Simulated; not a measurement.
## Single-point calculation of PtS₂

- system: PtS₂ (P4/mmm, 3 atoms in the cell)
- method: DFT PBE, scalar-relativistic, plane waves, PAW, spin-polarised

The structure was made by swapping elements on the sites of another compound; it need not be a known phase. It belongs to a series of runs on one base structure; here: Hg2Rh type (P4/mmm, No. 123). Figures and captions count atoms from 1; the log counts them from 0 in places.

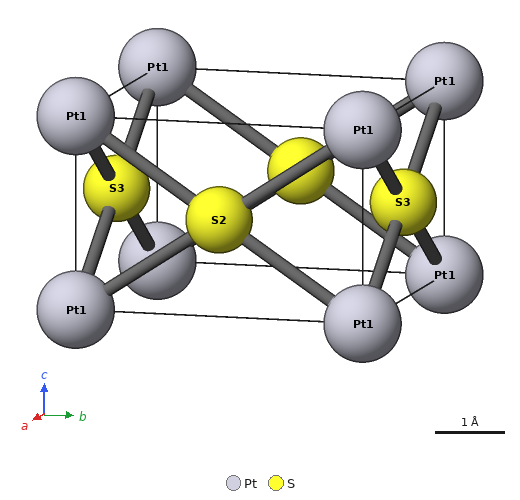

**Figure 1.** The structure (ball-and-stick view of the cell of the calculation, seen slightly off an axis; atoms are numbered from 1 in the order of the input). Near neighbours in the crystal (not all of them lie inside the picture): Pt has 8 S at 2.61 Å; S has 4 Pt at 2.61 Å.

**Input file**
```yaml
crystal:
  lattice:
    - [4.353613615, 0.0, 0.0]
    - [0.0, 4.353613615, 0.0]
    - [0.0, 0.0, 2.8679704719]
  atoms:
    - { symbol: Pt, position: [0.0, 0.0, 0.0], spin: 1.0 }
    - { symbol: S, position: [0.0, 0.5, 0.5] }
    - { symbol: S, position: [0.5, 0.0, 0.5] }
basis:
  ecutwfc: 420
kpoints:
  mp_grid: { grid: [4, 4, 6] }
hamiltonian:
  xc: pbe
scf:
  occupations: { method: gaussian, width: 0.1 }
  lower_state_search: "off"
output:
  forces: true
  stress: true
  eigenvalues: true
  populations: true
magnetization:
  spin_polarized: true
```

Launched with:
```bash
dft run input.yaml --threads 1 --pin off --max-ram 2560MiB --backend cpu --events-out ev --progress --plain --runs-dir out
```

**The program's output**
```
Engine: dft, aarch64-unknown-linux-gnu
Pseudopotentials: kind: paw
Pseudopotential: Pt, paw, valence charge 18, recommended cutoff 420 eV (normal), Pt.paw
Pseudopotential: S, paw, valence charge 6, recommended cutoff 420 eV (normal), S.paw
Functional definition: PBE
  parameter kappa = 0.804
  parameter beta = 0.06672455060314922
  exchange = pbe_x(kappa = kappa, mu = beta*pi^2/3)
  correlation = pbe_c(beta = beta)
Crystal: 3 atoms, lattice volume = 54.359 Å³
Basis set: ecut = 420 eV, 1065 PW (Γ), exchange–correlation on 60×60×40 points (8 copies of the dense FFT grid, shifted against one another)
Bands: 20, of which v1, the nominal top of the filled ones, is band 15 counted from 1 (14 counted from 0)
Symmetry: 16 space group operations
Space group: P4/mmm (ITA 123), of the structure as read, at distance tolerance 3.8e-5 Å
Magnetic group: BNS 123.339 (UNI 999), of the structure as read, at distance tolerance 3.8e-5 Å
k-points: 24 of 96
Non-local potential: Pt, projectors of the file, l = 0: 3, l = 1: 2, l = 2: 2, l = 3: 1
Non-local potential: S, projectors of the file, l = 0: 2, l = 1: 2, l = 2: 2
PAW form: soft (Blöchl's): semilocal exchange-correlation on the pseudo side does not see the compensation charge
PAW one-centre angular grid: Pt, 590 points (default); XC on 64 Gauss nodes
PAW one-centre angular grid: S, 110 points (default); XC on 64 Gauss nodes
Initial density: superposition of atomic densities (chi_scale 0.1, normalization cell)
Starting moments: Σ|m| = 1 μB on 1 of 3 sites
Initial wavefunctions: pseudopotential atomic-orbital guess
Functional: x = pbe(κ = 0.804, μ = 0.2195149727645171), c = pbe(β = 0.06672455060314922)
SCF iter   1: F=—  HF=-14326.771271 eV  |F-HF|=—  |Δ(HF+E_count)|=         —  Δρ=6.67e-2 (↑6.67e-2 ↓3.09e-2)  dr2=8.55e0  dr2_m=2.69e-1  M=0.401 μB ∫|m|=0.428 μB  β_m=0.30  ethr=3.10e-3  ⟨swp⟩=5.1  Hψ=4546  notcnv=0
preconditioner: auto → Kerker (q_TF=auto, 2.471 Å⁻¹)  [metal: Δε(μ)=0.060 eV  Ē_g=9.484 eV  σ=0.100 eV  W_gap=0.31  n_scr=10 (ndim 8)  ℏωp=23.6 eV  f_vac=0.031  D(μ)=1.92/eV (n_scr^D=10)]
spin=Collinear: Kerker preconditioning applied to the charge; magnetization (m = ρ↑ − ρ↓) channel mixes plain (no charge-response kernel on spin).
SCF iter   2: F=—  HF=-14325.766094 eV  |F-HF|=—  |Δ(HF+E_count)|=    1.01e0  Δρ=3.35e-2 (↑3.35e-2 ↓1.99e-2)  dr2=6.47e-1  dr2_m=2.59e-1  M=0.076 μB ∫|m|=0.166 μB  β_m=0.30  ethr=3.10e-3  ⟨swp⟩=2.1  Hψ=1855  notcnv=0  defer=37
SCF iter   3: F=—  HF=-14325.712755 eV  |F-HF|=—  |Δ(HF+E_count)|=   5.33e-2  Δρ=1.81e-2 (↑1.71e-2 ↓1.81e-2)  dr2=8.15e-2  dr2_m=1.24e-1  M=0.099 μB ∫|m|=0.158 μB  β_m=0.30  ethr=2.16e-3  ⟨swp⟩=2.1  Hψ=1311  notcnv=0  defer=35
SCF iter   4: F=—  HF=-14325.714419 eV  |F-HF|=—  |Δ(HF+E_count)|=   1.66e-3  Δρ=1.30e-2 (↑1.04e-2 ↓1.30e-2)  dr2=1.11e-2  dr2_m=6.67e-2  M=0.089 μB ∫|m|=0.133 μB  β_m=0.30  ethr=2.72e-4  ⟨swp⟩=2.5  Hψ=1654  notcnv=0  defer=38
SCF iter   5: F=—  HF=-14325.721640 eV  |F-HF|=—  |Δ(HF+E_count)|=   7.22e-3  Δρ=8.98e-3 (↑8.98e-3 ↓8.43e-3)  dr2=2.81e-3  dr2_m=3.73e-2  M=0.074 μB ∫|m|=0.112 μB  β_m=0.30  ethr=3.70e-5  ⟨swp⟩=2.2  Hψ=1550  notcnv=0  defer=38
SCF iter   6: F=—  HF=-14325.726594 eV  |F-HF|=—  |Δ(HF+E_count)|=   4.95e-3  Δρ=6.84e-3 (↑6.17e-3 ↓6.84e-3)  dr2=8.98e-4  dr2_m=2.10e-2  M=0.064 μB ∫|m|=0.094 μB  β_m=0.30  ethr=9.38e-6  ⟨swp⟩=2.2  Hψ=1424  notcnv=0  defer=38
Mixer restart at iter 6: flushing history
spin-set hold released at iteration 6 (site moments contracting): the magnetisation degrees of freedom join the quasi-Newton model from the next iteration; the mixer history was flushed
SCF iter   7: F=—  HF=-14325.729511 eV  |F-HF|=—  |Δ(HF+E_count)|=   2.92e-3  Δρ=4.98e-3 (↑4.90e-3 ↓4.98e-3)  dr2=2.36e-4  dr2_m=1.21e-2  M=0.054 μB ∫|m|=0.079 μB  β_m=0.65  ethr=2.99e-6  ⟨swp⟩=1.6  Hψ=1074  notcnv=0  defer=38
SCF iter   8: F=—  HF=-14325.734309 eV  |F-HF|=—  |Δ(HF+E_count)|=   4.80e-3  Δρ=1.51e-3 (↑4.04e-4 ↓1.51e-3)  dr2=2.18e-3  dr2_m=2.78e-4  M=0.017 μB ∫|m|=0.024 μB  β_m=0.56  ethr=7.88e-7  ⟨swp⟩=2.5  Hψ=1692  notcnv=0  defer=38
SCF iter   9: F=—  HF=-14325.734214 eV  |F-HF|=—  |Δ(HF+E_count)|=   9.42e-5  Δρ=5.11e-4 (↑5.11e-4 ↓4.21e-4)  dr2=7.14e-5  dr2_m=1.04e-4  M=0.012 μB ∫|m|=0.017 μB  β_m=0.78  ethr=7.88e-7  ⟨swp⟩=2.1  Hψ=1662  notcnv=0  defer=37
SCF iter  10: F=—  HF=-14325.734333 eV  |F-HF|=—  |Δ(HF+E_count)|=   1.19e-4  Δρ=2.02e-4 (↑1.50e-4 ↓2.02e-4)  dr2=1.60e-5  dr2_m=1.38e-5  M=0.005 μB ∫|m|=0.007 μB  β_m=0.89  ethr=2.38e-7  ⟨swp⟩=2.0  Hψ=1564  notcnv=0  defer=37
SCF iter  11: F=—  HF=-14325.734362 eV  |F-HF|=—  |Δ(HF+E_count)|=   2.92e-5  Δρ=2.91e-5 (↑2.57e-5 ↓2.91e-5)  dr2=3.17e-6  dr2_m=1.42e-7  M=0.001 μB ∫|m|=0.001 μB  β_m=0.94  ethr=5.33e-8  ⟨swp⟩=2.0  Hψ=1604  notcnv=0  defer=37
SCF iter  12: F=—  HF=-14325.734365 eV  |F-HF|=—  |Δ(HF+E_count)|=   2.57e-6  Δρ=1.23e-5 (↑1.23e-5 ↓8.49e-6)  dr2=1.97e-7  dr2_m=3.46e-8  M=-0.000 μB ∫|m|=0.000 μB  β_m=0.97  ethr=1.06e-8  ⟨swp⟩=2.0  Hψ=1388  notcnv=0  defer=37
iter 13 did not close the SCF: its close was put off for a magnetic moment that had not settled (scf_convergence_deferred on its scf_iter line)
SCF iter  13: F=-14325.734365 eV  HF=-14325.734365 eV  |F-HF|=4.15e-9  |Δ(HF+E_count)|=   2.77e-7  Δρ=2.67e-6 (↑2.67e-6 ↓2.52e-6)  dr2=1.45e-8  dr2_m=1.80e-9  M=-0.000 μB ∫|m|=0.000 μB  β_m=0.99  ethr=3.33e-10  ⟨swp⟩=8.1  Hψ=4427  notcnv=0
iter 14 did not close the SCF: its close was put off for a magnetic moment that had not settled (scf_convergence_deferred on its scf_iter line)
SCF iter  14: F=-14325.734365 eV  HF=-14325.734365 eV  |F-HF|=1.73e-10  |Δ(HF+E_count)|=   6.35e-9  Δρ=5.80e-7 (↑5.80e-7 ↓5.09e-7)  dr2=1.70e-10  dr2_m=1.27e-10  M=-0.000 μB ∫|m|=0.000 μB  β_m=0.99  ethr=4.83e-11  ⟨swp⟩=1.8  Hψ=2753  notcnv=0
SCF iter  15: F=-14325.734365 eV  HF=-14325.734365 eV  |F-HF|=2.00e-11  |Δ(HF+E_count)|=  3.58e-10  Δρ=2.45e-7 (↑2.07e-7 ↓2.45e-7)  dr2=2.75e-11  dr2_m=2.10e-11  M=-0.000 μB ∫|m|=0.000 μB  ethr=1.00e-12  ⟨swp⟩=1.0  Hψ=2556  notcnv=0
WARN: the starting moments were not kept: the SCF closed with an absolute magnetisation of 1.4e-5 μB, where they sum to 1 μB in size (1 site). That is at most 0.1 of that sum. Measured as dr2_m measures the in/out step, that magnetisation stands 4.4e-11 eV from none, at or under the dr2_threshold of 1.0e-7 eV: it is no larger than a step whose dr2_m would equal this threshold. The system may hold no moment; this SCF shows only that its start led to no more than that. To try another start: raise the starting moments (crystal.atoms[].spin, magnetization.per_species, magnetization.initial_magnetization, or on a non-collinear deck that types none of these the spinor_matrix: blocks that start its atoms; where the total moment is fixed, keep their sum and leave initial_magnetization as it is; typed ones take the place of any that the run laid by itself, positive ones on a crystal's lanthanoids without a Hubbard term where scf.initial_density.shell_occupations: [] is typed) or, if the notice of its spin-set hold's release reads "site moments contracting" or "site moments show no strong build", lengthen the hold (scf.mixing.spin_hold: { on: { confirm: 4 } }). Each may lead to a state that holds a moment. A second SCF, from the converged charge density, with the starting moments and any scf.initial_density.shell_occupations laid on it anew, would have followed, and was not run: the deck does not ask for one (magnetization.retry_lost_moments is false, the default). To let it run, set magnetization.retry_lost_moments: true and run the deck again, where that key's refused combinations let it; where memory then withholds it, that run's warning says so.
SCF 1 converged in 15 iterations: F = -14325.734365 eV  dr2 = 2.75e-11
  greatest PAW one-centre occupation: 1.000 electrons in one spin orbital (limit 2), on the Pt atom at site 0 (counted from 0), in its partial waves of l = 0
```

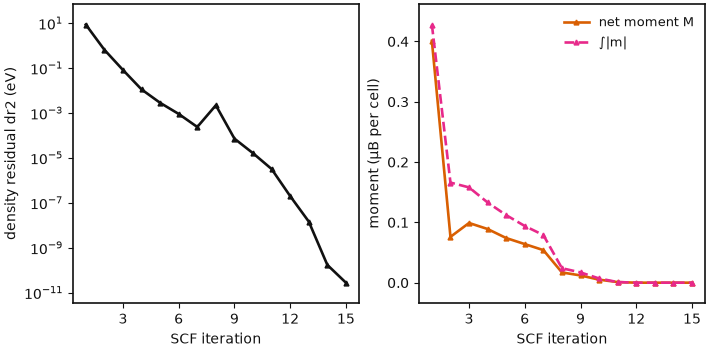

**Figure 2.** Convergence of the self-consistent field: density residual dr2 and magnetic moment against the SCF iteration. The residual comes down, with one marked jump up, by a factor of about 9, at step 8. The net moment goes from 0.4 to 0.0 μB per cell, and ∫|m| falls to zero.

```
SCF converged after 15 iterations
Magnetization: -0.0000 μB (15.0000 up, 15.0000 down)
Absolute magnetization: 0.0000 μB (∫|ρ↑−ρ↓|, with the PAW one-centre terms)
Spin contamination: 0.0000 ħ² per cell (⟨S²⟩ above its minimum at these occupations)
Per-site moments (μB) at R_I (Å): [(-7.926119808336592e-7, 1.075257154608543), (-5.314431826005601e-6, 1.075257154608543), (-5.3144318256495456e-6, 1.075257154608543)]
Free energy (F): -14325.734365 eV
Harris-Foulkes:  -14325.734365 eV  (|F-HF|=2.00e-11)
Internal energy: -14325.723533 eV  (E = F + TS)
E sigma→0 (E₀):  -14325.728949 eV
Entropy (-TS):   -0.010832 eV (-3.611 meV/atom)
Fermi energy:    10.871361 eV
--- Per-component energies (eV) ---
  E_band       = -302.273511
  E_kinetic    = 845.862997
  E_local      = -2918.265608  (includes V_loc(G=0)·N_el)
  E_nonlocal   = 259.212917
  E_hartree    = 1141.829255
  E_xc         = -453.463062
  E_vxc        = -474.448926  (∫ρ·V_xc dr)
  E_paw        = -10654.384549  (= ΣΔE_a)
  E_vpaw       = -298.293386  (= ΣTr[D̂ρ^β])
  E_aug_tail   = 0.000198  (compensation charges beyond the density's cutoff)
  E_ewald      = -2546.515681
  E_smearing   = -0.010832  (= −TS)
  E_closure    = -0.000000  (closes the sum)
  Σ components = -14325.734365   (vs F -14325.734365, Δ=0.00e0)
--- Forces (eV/Å), atoms counted from 1 ---
  atom   1  Pt     0.00000000     0.00000000     0.00000000
  atom   2  S     -0.00000000     0.00000000     0.00000000
  atom   3  S     -0.00000000    -0.00000000    -0.00000000
  max |Σ_I F_I| component: 4.68e-30 eV/Å
--- Stress (GPa, compression-positive) ---
       -1.630971      -0.000000       0.000000
       -0.000000      -1.630971       0.000000
        0.000000       0.000000       0.940033
  P = ⅓ Tr σ = -0.7740 GPa (-7.740 kbar)
--- Band table (eV; the first three rows and the last of 48) ---
  k-point 0 ↑: bands = ["-87.7922", "-42.0386", "-41.9806", "-41.9806", "-4.2319", "-1.9665", "5.4268", "5.8262", "5.8262", "7.6275", "8.4077", "8.4077", "9.1996", "10.1210", "10.1210", "11.1670", "12.2184", "12.3537", "16.8358", "19.8066"]
  k-point 1 ↑: bands = ["-87.7905", "-42.0828", "-41.9763", "-41.9763", "-3.8262", "-1.6010", "5.2300", "5.2300", "5.9935", "7.7722", "8.1498", "8.7875", "8.9309", "8.9309", "10.7670", "10.7670", "11.9253", "13.3669", "17.3555", "19.5931"]
  k-point 2 ↑: bands = ["-87.7870", "-42.1705", "-41.9679", "-41.9679", "-2.7878", "-0.6339", "4.3881", "4.3881", "4.7729", "5.8376", "8.0835", "9.0997", "9.9019", "9.9019", "11.7600", "12.2787", "12.2787", "14.1479", "17.4773", "17.4773"]
  k-point 23 ↓: bands = ["-87.7853", "-42.2136", "-41.9644", "-41.9644", "-1.4408", "-1.4408", "5.4030", "5.6772", "5.6772", "7.5007", "7.5935", "7.8007", "8.1689", "8.2182", "8.2182", "10.8456", "12.3680", "12.5188", "16.6362", "21.7559"]
--- Löwdin populations: 3 sites ---
  site symbol       q [e]    m [muB]
     0     Pt     17.4898    -0.0000
     1      S      6.1411    -0.0000
     2      S      6.1411    -0.0000
  spilling = 0.007599 (of n_electrons = 30.000000)
```

**File populations.tsv**
```
# site	symbol	l	j	q_up	q_dn
# orbitals = lowdin
# n_electrons = 30.000000
# spilling = 0.007599
0	Pt	0_5S	-	0.994032	0.994032
0	Pt	0_6S	-	0.362575	0.362575
0	Pt	1_5P	-	2.998604	2.998604
0	Pt	2_5D	-	4.389687	4.389687
1	S	0_3S	-	0.967021	0.967021
1	S	1_3P	-	2.103538	2.103544
2	S	0_3S	-	0.967021	0.967021
2	S	1_3P	-	2.103538	2.103544
```

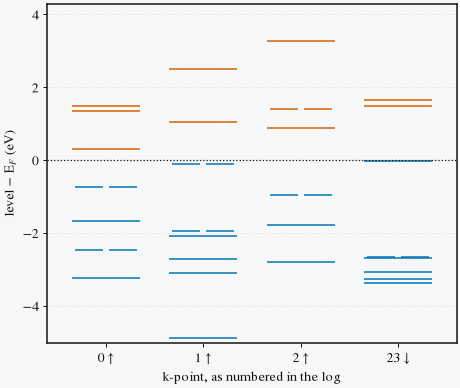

**Figure 3.** Kohn–Sham levels near the Fermi level (dotted) at the few k-points that the log prints; levels within 0.02 eV of each other stand side by side. The system is metallic on the full mesh.

**Key numbers**

| quantity | value |
| --- | --- |
| outcome | converged |
| space group (tolerance 0.01 Å) | P4/mmm (123) |
| electrons treated | 30 |
| free energy | −14325.7344 eV |
| Fermi energy | 10.871 eV |
| gap on the k-point mesh | none (metallic) |
| net moment of the cell | 0.00 μB |
| integrated absolute moment | 0.00 μB |
| pressure | −0.77 GPa |
| largest force (length of the vector) | under 0.001 eV/Å |
| hardware | 1 thread of Arm Neoverse V2, 24 GiB of memory available, shared host |
| wall time | 4.1 s |
| peak memory | 0.31 GiB |

**Notes**

Warnings of the run: some starting moments were not kept. Spin–orbit coupling is left out, which matters for Pt.
